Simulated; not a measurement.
**Nudged elastic band, with input and output: CH₇BO (part 1 of 2)**

CH₇BO, computed with RKS B3LYP-D4/cc-pVDZ.

It belongs to a series of runs on one base structure; here: band between the two ends.

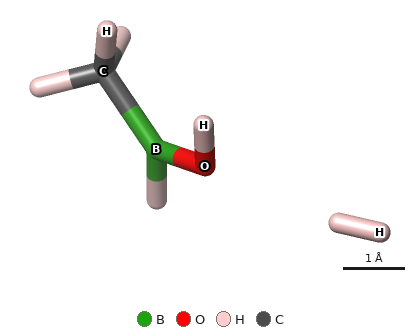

*The structure as given in the input (stick view, seen at a tilt).*

Bond lengths as drawn: B–C 1.57 Å, B–H 1.21 Å, B–O 1.36 Å, C–H 1.10 to 1.11 Å, H–H 0.76 Å and H–O 0.97 Å.

**Summary**

```csv
quantity,value
outcome,converged
"highest image above the start",1.839 eV
"highest image above the end",0.919 eV
hardware,"1 thread of Arm Neoverse V2, 24 GiB of memory available, shared host"
wall time,7 min
peak memory,0.13 GiB
```

**Remarks**

Whether the highest image is a saddle point, and of what order, was not checked.

**Input file**
```yaml
crystal:
  periodic: [false, false, false]
  atoms:
    - { symbol: B, position_ang: [-0.306532, -0.319557, -0.180174] }
    - { symbol: O, position_ang: [-0.273806, 0.515094, 0.895126] }
    - { symbol: H, position_ang: [-1.156304, 0.79642, 1.181383] }
    - { symbol: H, position_ang: [0.778695, -0.694479, -0.55945] }
    - { symbol: C, position_ang: [-1.6323, -0.769092, -0.893435] }
    - { symbol: H, position_ang: [-1.697628, -1.872318, -0.917491] }
    - { symbol: H, position_ang: [-2.560806, -0.378676, -0.440886] }
    - { symbol: H, position_ang: [-1.609754, -0.454422, -1.953535] }
    - { symbol: H, position_ang: [1.21799, 3.050871, 2.247101] }
    - { symbol: H, position_ang: [0.977546, 2.406959, 1.916261] }
basis:
  gaussian: { orbitals: cc-pVDZ }
hamiltonian:
  xc: b3lyp
  dispersion: d4
neb:
  order_check: false
  images: 9
  f_tol: 0.05
  max_iterations: 60
  final_atoms:
    - { symbol: B, position_ang: [-0.06206476, 0.45564646, -0.15393776] }
    - { symbol: O, position_ang: [-0.25678261, 0.35318749, 1.60827476] }
    - { symbol: H, position_ang: [-1.06623276, 0.84061861, 1.83523731] }
    - { symbol: H, position_ang: [1.01305558, -0.10374034, -0.26312766] }
    - { symbol: C, position_ang: [-1.34026337, -0.30724521, -0.71823852] }
    - { symbol: H, position_ang: [-1.3847183, -1.37104504, -0.42698079] }
    - { symbol: H, position_ang: [-2.30450431, 0.1619128, -0.44339164] }
    - { symbol: H, position_ang: [-1.30117762, -0.28389862, -1.82304081] }
    - { symbol: H, position_ang: [-0.02988816, 1.6670652, -0.3157165] }
    - { symbol: H, position_ang: [0.4696773, 0.86829864, 1.99582162] }
  initial_path:
    images:
      - { positions_ang: [[-0.306532, -0.319557, -0.180174], [-0.273806, 0.515094, 0.895126], [-1.156304, 0.79642, 1.181383], [0.778695, -0.694479, -0.55945], [-1.6323, -0.769092, -0.893435], [-1.697628, -1.872318, -0.917491], [-2.560806, -0.378676, -0.440886], [-1.609754, -0.454422, -1.953535], [1.21799, 3.050871, 2.247101], [0.977546, 2.406959, 1.916261]] }
      - { positions_ang: [[-0.24236065, -0.25292671, -0.13185902], [-0.22491727, 0.4922382, 1.07164483], [-1.11116213, 0.66684044, 1.37658231], [0.83451613, -0.56716382, -0.54877016], [-1.57564124, -0.66373284, -0.86193394], [-1.73093176, -1.72391025, -0.79672681], [-2.45000317, -0.17359928, -0.4807227], [-1.51246538, -0.44775321, -1.92440762], [0.97315115, 2.73993502, 1.83930975], [0.77691532, 2.21087246, 1.75178335]] }
      - { positions_ang: [[-0.1781893, -0.18629643, -0.08354403], [-0.17602853, 0.4693824, 1.24816366], [-1.06602026, 0.53726088, 1.57178162], [0.89033725, -0.43984865, -0.53809031], [-1.51898248, -0.55837368, -0.83043287], [-1.76423551, -1.5755025, -0.67596262], [-2.33920034, 0.03147744, -0.52055939], [-1.41517676, -0.44108443, -1.89528024], [0.72831229, 2.42899904, 1.4315185], [0.57628464, 2.01478592, 1.58730569]] }
      - { positions_ang: [[-0.11401795, -0.11966614, -0.03522905], [-0.1271398, 0.4465266, 1.42468249], [-1.02087839, 0.40768132, 1.76698093], [0.94615838, -0.31253347, -0.52741047], [-1.46232371, -0.45301451, -0.79893181], [-1.79753927, -1.42709475, -0.55519843], [-2.22839751, 0.23655416, -0.56039609], [-1.31788815, -0.43441564, -1.86615286], [0.48347344, 2.11806306, 1.02372724], [0.37565396, 1.81869939, 1.42282804]] }
      - { positions_ang: [[-0.0498466, -0.05303585, 0.01308594], [-0.07825107, 0.4236708, 1.60120132], [-0.97573652, 0.27810176, 1.96218025], [1.00197951, -0.1852183, -0.51673062], [-1.40566495, -0.34765535, -0.76743074], [-1.83084302, -1.278687, -0.43443425], [-2.11759467, 0.44163088, -0.60023278], [-1.22059953, -0.42774686, -1.83702548], [0.23863459, 1.80712707, 0.61593599], [0.17502327, 1.62261285, 1.25835038]] }
      - { positions_ang: [[0.01432475, 0.01359443, 0.06140092], [-0.02936233, 0.400815, 1.77772015], [-0.93059465, 0.1485222, 2.15737956], [1.05780063, -0.05790312, -0.50605078], [-1.34900619, -0.24229619, -0.73592968], [-1.86414678, -1.13027925, -0.31367006], [-2.00679184, 0.6467076, -0.64006948], [-1.12331091, -0.42107807, -1.8078981], [-0.00620426, 1.49619109, 0.20814474], [-0.02560741, 1.42652631, 1.09387273]] }
      - { positions_ang: [[-0.00095315, 0.10200484, 0.01833319], [-0.07484639, 0.3912895, 1.74383107], [-0.95772227, 0.28694148, 2.09295111], [1.04885162, -0.06707057, -0.45746615], [-1.34725763, -0.25528599, -0.73239145], [-1.76826108, -1.17843241, -0.3363322], [-2.06633434, 0.54974864, -0.60073391], [-1.15888425, -0.39364218, -1.81092665], [-0.01094104, 1.53036591, 0.10337249], [0.07344953, 1.31488078, 1.27426251]] }
      - { positions_ang: [[-0.01623105, 0.19041524, -0.02473455], [-0.12033044, 0.381764, 1.70994199], [-0.98484989, 0.42536076, 2.02852266], [1.03990261, -0.07623801, -0.40888153], [-1.34550906, -0.2682758, -0.72885322], [-1.67237539, -1.22658556, -0.35899435], [-2.12587683, 0.45278968, -0.56139834], [-1.1944576, -0.36620629, -1.81395519], [-0.01567782, 1.56454073, -0.00139976], [0.17250647, 1.20323524, 1.45465228]] }
      - { positions_ang: [[-0.03150895, 0.27882565, -0.06780229], [-0.1658145, 0.3722385, 1.67605291], [-1.01197751, 0.56378004, 1.96409421], [1.0309536, -0.08540545, -0.36029691], [-1.3437605, -0.2812656, -0.72531498], [-1.57648969, -1.27473872, -0.3816565], [-2.18541933, 0.35583072, -0.52206278], [-1.23003094, -0.3387704, -1.81698373], [-0.0204146, 1.59871555, -0.106172], [0.27156342, 1.09158971, 1.63504206]] }
      - { positions_ang: [[-0.04678685, 0.36723605, -0.11087002], [-0.21129856, 0.362713, 1.64216383], [-1.03910514, 0.70219932, 1.89966576], [1.02200459, -0.0945729, -0.31171228], [-1.34201193, -0.29425541, -0.72177675], [-1.48060399, -1.32289188, -0.40431864], [-2.24496182, 0.25887176, -0.48272721], [-1.26560428, -0.31133451, -1.82001227], [-0.02515138, 1.63289038, -0.21094425], [0.37062036, 0.97994418, 1.81543184]] }
      - { positions_ang: [[-0.06206476, 0.45564646, -0.15393776], [-0.25678261, 0.35318749, 1.60827476], [-1.06623276, 0.84061861, 1.83523731], [1.01305558, -0.10374034, -0.26312766], [-1.34026337, -0.30724521, -0.71823852], [-1.3847183, -1.37104504, -0.42698079], [-2.30450431, 0.1619128, -0.44339164], [-1.30117762, -0.28389862, -1.82304081], [-0.02988816, 1.6670652, -0.3157165], [0.4696773, 0.86829864, 1.99582162]] }
```

Run as:
```bash
dft run input.yaml --threads 1 --pin off --max-ram 2048MiB --backend cpu --events-out ev --progress --plain --runs-dir out
```

**Log**
```
Engine: dft, aarch64-unknown-linux-gnu
Functional definition: B3LYP
  parameter a0 = 0.2
  parameter ax = 0.72
  parameter ac = 0.81
  exchange = (1 - a0 - ax)*slater_x + ax*b88_x + a0*exact_x
  correlation = (1 - ac)*vwn_rpa_c + ac*lyp_c
813 factors; integrals over basis functions are off by at most 3.9e-4 eV
mean field evaluation 1: about -3868.6453 eV, gradient 5.7e1 eV
mean field evaluation 2: about -3862.9575 eV, gradient 7.8e1 eV
mean field evaluation 4: about -3875.5730 eV, gradient 2.7e0 eV
mean field evaluation 8: about -3875.5900 eV, gradient 8.4e-2 eV
mean field -3875.58999808 eV, -142.4253054602 hartree, gradient 6.2e-5 eV, S^2 0.000000; 0 other end points of the search recorded, 0 dependent functions left out
the calculation of the forces begins
reference -3875.59023945 eV, -142.4253143302 hartree; 13, 13 occupied and 64, 64 virtual orbitals, 813 factors
814 factors; integrals over basis functions are off by at most 9.6e-4 eV
mean field evaluation 16: about -3862.9639 eV, gradient 7.1e1 eV
mean field -3874.64434827 eV, -142.3905534705 hartree, gradient 7.7e-5 eV, S^2 0.000000; 0 other end points of the search recorded, 0 dependent functions left out
[... from here on the field's lines of each further geometry are left out, up to the last ...]
NEB iter   1: max|band force component| = 2.713e1 eV/Å  barrier→ = 4.4005 eV  barrier← = 3.4802 eV  Δτ_max = 0.1990 Å  (254 SCF iters)
NEB iter   2: max|band force component| = 4.743e0 eV/Å  barrier→ = 2.3520 eV  barrier← = 1.4317 eV  Δτ_max = 0.1970 Å  (243 SCF iters)
NEB iter   3: max|band force component| = 2.656e0 eV/Å  barrier→ = 2.2795 eV  barrier← = 1.3592 eV  Δτ_max = 0.2000 Å  (228 SCF iters)
NEB iter   4: max|band force component| = 5.254e0 eV/Å  barrier→ = 2.6013 eV  barrier← = 1.6810 eV  Δτ_max = 0.1041 Å  (223 SCF iters)
NEB iter   5: max|band force component| = 4.315e0 eV/Å  barrier→ = 2.4093 eV  barrier← = 1.4890 eV  Δτ_max = 0.1015 Å  (225 SCF iters)
NEB iter   6: max|band force component| = 2.240e0 eV/Å  barrier→ = 2.1042 eV  barrier← = 1.1839 eV  Δτ_max = 0.2000 Å  (219 SCF iters)
NEB iter   7: max|band force component| = 1.939e0 eV/Å  barrier→ = 1.5713 eV  barrier← = 0.6509 eV  Δτ_max = 0.2000 Å  (217 SCF iters)
NEB iter   8: max|band force component| = 4.250e0 eV/Å  barrier→ = 1.9326 eV  barrier← = 1.0123 eV  Δτ_max = 0.0999 Å  (217 SCF iters)
NEB iter   9: max|band force component| = 2.114e0 eV/Å  barrier→ = 2.0302 eV  barrier← = 1.1098 eV  Δτ_max = 0.1010 Å  (213 SCF iters)
NEB iter  10: max|band force component| = 1.125e0 eV/Å  barrier→ = 1.9519 eV  barrier← = 1.0316 eV  Δτ_max = 0.1009 Å  (216 SCF iters)
NEB iter  11: max|band force component| = 8.751e-1 eV/Å  barrier→ = 1.9544 eV  barrier← = 1.0341 eV  Δτ_max = 0.1001 Å  (224 SCF iters)
NEB iter  12: max|band force component| = 1.091e0 eV/Å  barrier→ = 1.8529 eV  barrier← = 0.9325 eV  Δτ_max = 0.0503 Å  (215 SCF iters)
NEB iter  13: max|band force component| = 5.310e-1 eV/Å  barrier→ = 1.7521 eV  barrier← = 0.8318 eV  Δτ_max = 0.1000 Å  (214 SCF iters)
NEB iter  14: max|band force component| = 6.028e-1 eV/Å  barrier→ = 1.5011 eV  barrier← = 0.5808 eV  Δτ_max = 0.0500 Å  (215 SCF iters)
NEB iter  15: max|band force component| = 5.674e-1 eV/Å  barrier→ = 1.3900 eV  barrier← = 0.4696 eV  Δτ_max = 0.0500 Å  (205 SCF iters)
NEB iter  16: max|band force component| = 1.862e0 eV/Å  barrier→ = 1.3143 eV  barrier← = 0.3940 eV  CI = image 7  Δτ_max = 0.0501 Å  (208 SCF iters)
NEB iter  17: max|band force component| = 1.849e0 eV/Å  barrier→ = 1.4374 eV  barrier← = 0.5171 eV  CI = image 7  Δτ_max = 0.1008 Å  (202 SCF iters)
NEB iter  18: max|band force component| = 1.449e0 eV/Å  barrier→ = 1.7282 eV  barrier← = 0.8079 eV  CI = image 7  Δτ_max = 0.2000 Å  (215 SCF iters)
NEB iter  19: max|band force component| = 2.569e0 eV/Å  barrier→ = 2.0585 eV  barrier← = 1.1381 eV  CI = image 7  Δτ_max = 0.0988 Å  (217 SCF iters)
NEB iter  20: max|band force component| = 7.559e-1 eV/Å  barrier→ = 1.8247 eV  barrier← = 0.9043 eV  CI = image 7  Δτ_max = 0.1324 Å  (206 SCF iters)
NEB iter  21: max|band force component| = 2.707e-1 eV/Å  barrier→ = 1.8522 eV  barrier← = 0.9318 eV  CI = image 7  Δτ_max = 0.0485 Å  (212 SCF iters)
NEB iter  22: max|band force component| = 1.417e-1 eV/Å  barrier→ = 1.8451 eV  barrier← = 0.9248 eV  CI = image 7  Δτ_max = 0.0452 Å  (206 SCF iters)
NEB iter  23: max|band force component| = 1.012e-1 eV/Å  barrier→ = 1.8410 eV  barrier← = 0.9207 eV  CI = image 7  Δτ_max = 0.0559 Å  (207 SCF iters)
NEB iter  24: max|band force component| = 9.425e-2 eV/Å  barrier→ = 1.8396 eV  barrier← = 0.9192 eV  CI = image 7  Δτ_max = 0.0416 Å  (205 SCF iters)
NEB iter  25: max|band force component| = 1.351e-1 eV/Å  barrier→ = 1.8391 eV  barrier← = 0.9188 eV  CI = image 7  Δτ_max = 0.0144 Å  (202 SCF iters)
the calculation of the forces begins
reference -3874.62986987 eV, -142.3900213993 hartree; 13, 13 occupied and 64, 64 virtual orbitals, 814 factors
813 factors; integrals over basis functions are off by at most 9.5e-4 eV
mean field -3873.72217639 eV, -142.3566642792 hartree, gradient 1.6e-5 eV, S^2 0.000000; 1 other end points of the search recorded, 0 dependent functions left out
the calculation of the forces begins
reference -3873.72238930 eV, -142.3566721036 hartree; 13, 13 occupied and 64, 64 virtual orbitals, 813 factors
NEB iter  26: max|band force component| = 2.547e-2 eV/Å  barrier→ = 1.8391 eV  barrier← = 0.9187 eV  CI = image 7  Δτ_max = 0.0000 Å  (401 SCF iters)
```
